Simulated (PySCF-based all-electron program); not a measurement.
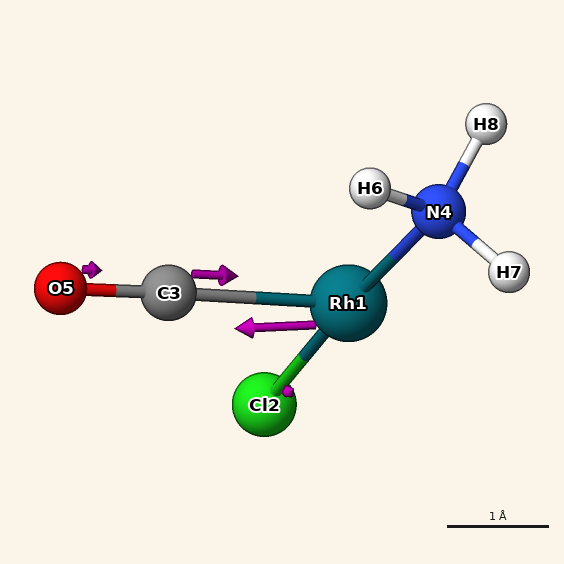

Arrows show the forces on the atoms, 0.2 Å of arrow for 1 eV/Å; forces under a tenth of the largest aren't drawn. The species is neutral and a spin singlet. Level of theory: PBE, all-electron, scalar-relativistic (Koelling-Harmon), large uncontracted Gaussian sets (PySCF-based all-electron program).

**On which atom is the force largest, and how large is it?**

On Rh1: 4.15 eV/Å.

**Along which bond is the force strongest?**

Rh1–C3, now 1.969 Å: the forces pull its atoms together, so a first step downhill shortens it.

List the force components in the frame of the picture (x right, y up, z towards the viewer), in eV/Å.

| atom | Fx | Fy | Fz |
| --- | --- | --- | --- |
| Rh1 | −4.04 | −0.19 | 0.95 |
| Cl2 | 0.45 | 0.24 | 0.37 |
| C3 | 2.28 | −0.11 | −1.01 |
| N4 | 0.23 | 0.06 | 0.05 |
| O5 | 0.95 | −0.05 | −0.43 |
| H6 | 0.00 | 0.00 | 0.00 |
| H7 | 0.09 | −0.14 | 0.11 |
| H8 | 0.04 | 0.19 | −0.04 |
